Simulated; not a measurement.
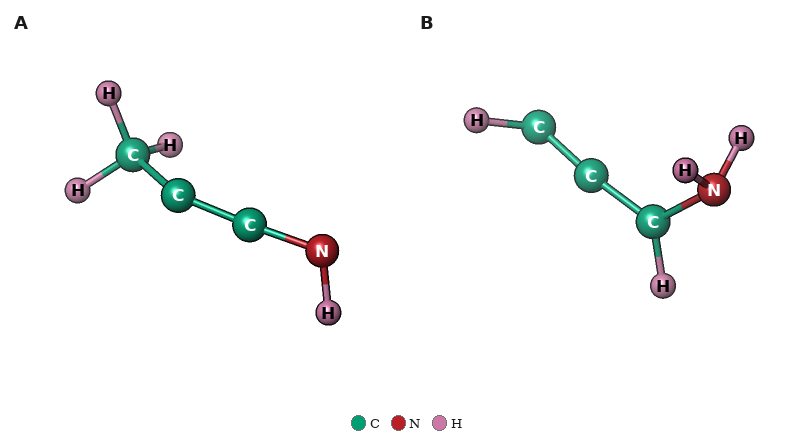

2 stationary structures of one formula. Charge −1, singlet. Geometries: PBE0-D4/def2-TZVPD. Electronic energies: PBE0-D4/def2-TZVPD, without zero-point energy. No frequency run is at hand to confirm each as a minimum. Each is one conformer, not always the lowest.

> Rank them by energy, lowest first.

A is lowest (C1); B lies 0.854 eV above it.

Time and hardware: of two timed runs behind this (inputs of 8 atoms), the shorter took 55 s of wall time and the longer 92 s, on 2 threads of Arm Neoverse V2. The hosts were shared with other jobs. The program was a development build.
